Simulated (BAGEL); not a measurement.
# HF/3-21G (density fitting with qzvpp-jkfit) run of C2H8Al− (SMILES [CH3][AlH2-][CH3])

What is the vertical ionisation energy of C2H8Al− at HF/3-21G (density fitting with qzvpp-jkfit)? 

The results are computed with BAGEL 1.2.2.

1 further run of the same task is left out (set aside as unsound or not needed).

## (1) The system as given

C2H8Al− has 11 atoms, charge -1, and is taken as a singlet. As SMILES, `[CH3][AlH2-][CH3]`. Geometry: a GFN2-xTB relaxation, a rough one for these elements and not checked as a minimum.

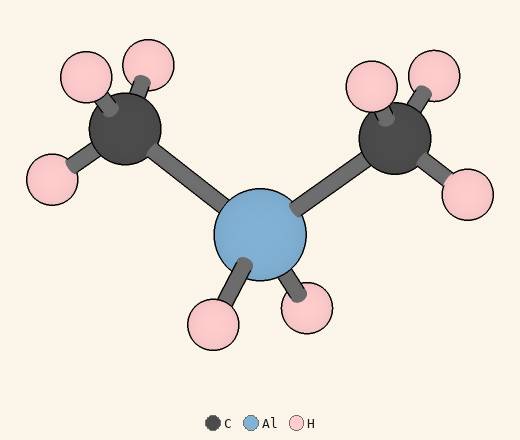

Viewed from a chosen angle; carbon dark grey, aluminium light blue, hydrogen pink.

## (2) The energy at HF/3-21G (density fitting with qzvpp-jkfit)

File job.json:

```json
{ "bagel" : [

{
  "title" : "molecule",
  "basis" : "3-21g",
  "df_basis" : "qzvpp-jkfit",
  "angstrom" : true,
  "geometry" : [
    { "atom" : "C", "xyz" : [   -1.317950,    1.026470,   -0.430540 ] },
    { "atom" : "Al", "xyz" : [   -0.224890,   -0.700690,   -0.315170 ] },
    { "atom" : "C", "xyz" : [    1.519070,   -0.400270,    0.714470 ] },
    { "atom" : "H", "xyz" : [   -2.254320,    0.874660,   -0.987450 ] },
    { "atom" : "H", "xyz" : [   -0.807890,    1.852900,   -0.946460 ] },
    { "atom" : "H", "xyz" : [   -1.625610,    1.436110,    0.542390 ] },
    { "atom" : "H", "xyz" : [    0.125860,   -1.206340,   -1.814870 ] },
    { "atom" : "H", "xyz" : [   -1.101610,   -1.835020,    0.441000 ] },
    { "atom" : "H", "xyz" : [    2.192100,    0.339670,    0.256880 ] },
    { "atom" : "H", "xyz" : [    1.381700,   -0.064850,    1.752770 ] },
    { "atom" : "H", "xyz" : [    2.113530,   -1.322660,    0.786970 ] }
  ]
},
{
  "title" : "hf",
  "charge" : -1
},
{
  "title" : "print",
  "file" : "orbitals.molden",
  "orbitals" : true
}

]}
```

The run is started by

```sh
$ BAGEL_NUM_THREADS=1 BAGEL job.json > job.out
```

What it wrote:

```text
* using 1 threads per process

  ===============================================================
  ===============================================================

  *** Geometry ***

  { "atom" : "C", "xyz" : [     -2.490565,      1.939747,     -0.813603 ] },
  { "atom" : "Al", "xyz" : [     -0.424981,     -1.324112,     -0.595585 ] },
  { "atom" : "C", "xyz" : [      2.870626,     -0.756401,      1.350153 ] },
  { "atom" : "H", "xyz" : [     -4.260047,      1.652868,     -1.866010 ] },
  { "atom" : "H", "xyz" : [     -1.526691,      3.501474,     -1.788550 ] },
  { "atom" : "H", "xyz" : [     -3.071958,      2.713855,      1.024969 ] },
  { "atom" : "H", "xyz" : [      0.237841,     -2.279652,     -3.429607 ] },
  { "atom" : "H", "xyz" : [     -2.081741,     -3.467685,      0.833369 ] },
  { "atom" : "H", "xyz" : [      4.142469,      0.641883,      0.485433 ] },
  { "atom" : "H", "xyz" : [      2.611035,     -0.122549,      3.312255 ] },
  { "atom" : "H", "xyz" : [      3.993993,     -2.499465,      1.487158 ] },

  Number of auxiliary basis functions:      422

  Since a DF basis is specified, we compute 2- and 3-index integrals:
    o Being stored without compression. Storage requirement is 0.007 GB

  Number of basis functions:       47
  Number of electrons      :       33

    * METHOD: MOLECULE                             0.10

  *** RHF ***

  === Nuclear Repulsion ===
   101.3125331227

      * DIIS with orbital gradients will be used.

  === RHF iteration (3-21g) ===
      0       -320.42660045          0.02557662           0.01
      1       -320.52955214          0.00910200           0.02
      2       -320.54551543          0.00144229           0.02
      3       -320.54607690          0.00010565           0.02
      4       -320.54608420          0.00002021           0.02
      5       -320.54608454          0.00000340           0.02
      6       -320.54608455          0.00000074           0.02
      7       -320.54608455          0.00000008           0.02
      8       -320.54608455          0.00000002           0.02
      9       -320.54608455          0.00000001           0.02
    * SCF iteration converged.

    * Permanent dipole moment:
           (   -0.303495,    -0.948798,    -0.429769) a.u.

    * METHOD: HF                                   0.21

    * METHOD: PRINT                                0.00

  ===============================================================
```

It took 0.44 s on 1 thread of Arm Neoverse V2, shared host.

## (3) Doublet neutral C2H8Al, same level

File hf.json:

```json
{ "bagel" : [

{
  "title" : "molecule",
  "basis" : "3-21g",
  "df_basis" : "qzvpp-jkfit",
  "angstrom" : true,
  "geometry" : [
    { "atom" : "C", "xyz" : [      -1.317950,       1.026470,      -0.430540 ] },
    { "atom" : "Al", "xyz" : [      -0.224890,      -0.700690,      -0.315170 ] },
    { "atom" : "C", "xyz" : [       1.519070,      -0.400270,       0.714470 ] },
    { "atom" : "H", "xyz" : [      -2.254320,       0.874660,      -0.987450 ] },
    { "atom" : "H", "xyz" : [      -0.807890,       1.852900,      -0.946460 ] },
    { "atom" : "H", "xyz" : [      -1.625610,       1.436110,       0.542390 ] },
    { "atom" : "H", "xyz" : [       0.125860,      -1.206340,      -1.814870 ] },
    { "atom" : "H", "xyz" : [      -1.101610,      -1.835020,       0.441000 ] },
    { "atom" : "H", "xyz" : [       2.192100,       0.339670,       0.256880 ] },
    { "atom" : "H", "xyz" : [       1.381700,      -0.064850,       1.752770 ] },
    { "atom" : "H", "xyz" : [       2.113530,      -1.322660,       0.786970 ] }
  ]
},

{
  "title" : "uhf",
  "nopen" : 1
},

{
  "title" : "print",
  "file" : "orbitals.molden",
  "orbitals" : true
}

]}
```

The run is started by

```sh
$ BAGEL_NUM_THREADS=1 BAGEL hf.json > hf.out
```

What it wrote:

```text
* using 1 threads per process

  ===============================================================
  ===============================================================

  *** Geometry ***

  { "atom" : "C", "xyz" : [     -2.490565,      1.939747,     -0.813603 ] },
  { "atom" : "Al", "xyz" : [     -0.424981,     -1.324112,     -0.595585 ] },
  { "atom" : "C", "xyz" : [      2.870626,     -0.756401,      1.350153 ] },
  { "atom" : "H", "xyz" : [     -4.260047,      1.652868,     -1.866010 ] },
  { "atom" : "H", "xyz" : [     -1.526691,      3.501474,     -1.788550 ] },
  { "atom" : "H", "xyz" : [     -3.071958,      2.713855,      1.024969 ] },
  { "atom" : "H", "xyz" : [      0.237841,     -2.279652,     -3.429607 ] },
  { "atom" : "H", "xyz" : [     -2.081741,     -3.467685,      0.833369 ] },
  { "atom" : "H", "xyz" : [      4.142469,      0.641883,      0.485433 ] },
  { "atom" : "H", "xyz" : [      2.611035,     -0.122549,      3.312255 ] },
  { "atom" : "H", "xyz" : [      3.993993,     -2.499465,      1.487158 ] },

  Number of auxiliary basis functions:      422

  Since a DF basis is specified, we compute 2- and 3-index integrals:
    o Being stored without compression. Storage requirement is 0.007 GB

  Number of basis functions:       47
  Number of electrons      :       33

    * METHOD: MOLECULE                             0.11

  *** Open-shell HF ***

  === Nuclear Repulsion ===
   101.3125331227

      * DIIS with orbital gradients will be used.

  === UHF iteration (3-21g) ===
      0       -320.27605969          0.04937869           0.03
      1       -320.38152583          0.01838797           0.03
      2       -320.39893163          0.00863639           0.03
      3       -320.40293734          0.00117130           0.03
      4       -320.40388662          0.00031876           0.03
      5       -320.40401945          0.00004982           0.03
      6       -320.40402399          0.00003143           0.03
      7       -320.40402491          0.00003068           0.03
      8       -320.40402496          0.00003097           0.03
      9       -320.40402433          0.00002823           0.03
     10       -320.40402153          0.00000863           0.03
     11       -320.40402136          0.00000307           0.03
     12       -320.40402136          0.00000135           0.03
     13       -320.40402136          0.00000099           0.03
     14       -320.40402137          0.00000064           0.03
     15       -320.40402137          0.00000033           0.03
     16       -320.40402137          0.00000024           0.03
     17       -320.40402137          0.00000023           0.03
     18       -320.40402137          0.00000023           0.03
     19       -320.40402137          0.00000023           0.03
     20       -320.40402137          0.00000023           0.03
     21       -320.40402137          0.00000023           0.03
     22       -320.40402137          0.00000024           0.03
     23       -320.40402137          0.00000022           0.03
     24       -320.40402137          0.00000015           0.03
     25       -320.40402137          0.00000007           0.03
     26       -320.40402137          0.00000004           0.03
     27       -320.40402137          0.00000003           0.03
     28       -320.40402137          0.00000002           0.03
     29       -320.40402137          0.00000001           0.03
     30       -320.40402137          0.00000001           0.05
    * SCF iteration converged.

    * S^2 (UHF) is 0.8200

    * Permanent dipole moment:
           (    0.209598,     0.637734,     0.277217) a.u.

    * METHOD: UHF                                  1.06

    * METHOD: PRINT                                0.00

  ===============================================================
```

Wall time 1.3 s (1 thread of Arm Neoverse V2, shared host).

## (4) Results

Level: HF/3-21G (density fitting with qzvpp-jkfit).

| quantity | value |
| --- | --- |
| singlet C2H8Al−: total energy | -320.54608 Eh |
| singlet C2H8Al−: HOMO energy | -4.94 eV |
| singlet C2H8Al−: LUMO energy | 9.46 eV |
| singlet C2H8Al−: HOMO–LUMO gap (to an unbound level, set by the basis) | 14.40 eV |
| doublet neutral C2H8Al: total energy | -320.40402 Eh |
| doublet neutral C2H8Al: dipole moment | 1.85 D |
| doublet neutral C2H8Al: ⟨S²⟩ | 0.820 |
| vertical detachment energy (to the doublet neutral) | 3.866 eV |

The vertical ionisation energy comes to 3.87 eV (89 kcal/mol). The negative HOMO energy of the first species, 4.94 eV, lies 1.07 eV above that difference.
